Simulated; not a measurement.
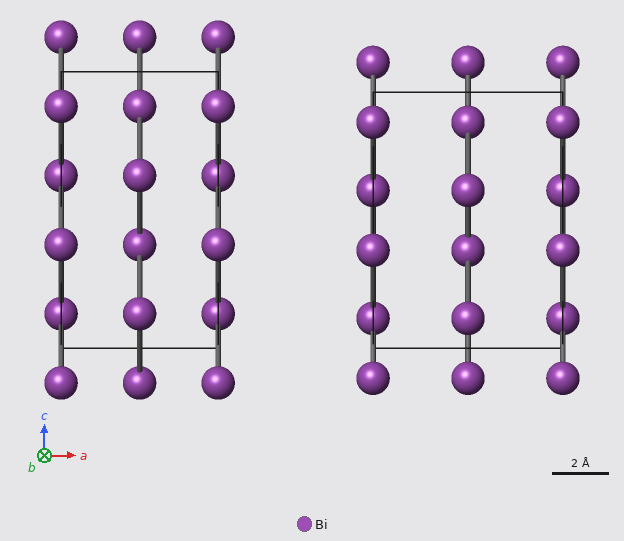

Two geometries of a crystal of Bi (built on the iodine_64 type) (coarse preliminary run), drawn at one scale. One is the start of a relaxation, the other its converged end. A ball-and-stick model of the conventional cell (2 times the calculation's cell), seen along the b axis. Lengths and directions refer to the drawn axes.

Level of theory: DFT PBE, scalar-relativistic, plane waves, PAW. (plane-wave cutoff 420 eV; k-point mesh 4 × 4 × 2; occupations gaussian; smearing width 0.1 eV; no spin polarisation; cell and atoms relaxed; force threshold 0.04 eV/Å; at most 70 steps)

Which of the two is the end point?

The left one is the relaxed one. Case: iodine type (Cmce, No. 64). The energy falls by 741 meV per atom in 10 accepted moves (11 points after the start). Largest force component: 3.9 eV/Å at the start, 0.0053 eV/Å at the end. Pressure: 7.29 GPa at the start and −0.06 GPa at the end. At 1 point the geometry stayed and the basis and grid were re-selected for the new cell (energy shift of 0.4 meV per atom at most each time). The largest moves relative to the cell, 0.46 Å, are those of Bi atoms. The volume changes by −11.4 %, with a 6.864 → 5.678 Å (−17.3 %), b 4.536 → 4.497 Å (−0.9 %), c 9.253 → 9.997 Å (+8.0 %). Among the contacts that change: Bi–Bi 2.557 → 3.363 Å, Bi–Bi 3.843 → 3.363 Å, Bi–Bi 3.347 → 3.360 Å. Among the angles between lasting bonds that change: Bi–Bi–Bi 169.5° → 180.0°, Bi–Bi–Bi 105.2° → 96.0°. The space group (tolerance 0.01 Å) goes from Cmce (No. 64) to Fmmm (No. 69). The run took roughly 30 core-seconds on a shared host.

Limits of the set-up: the k-point mesh is coarse for a cell with partly filled bands.
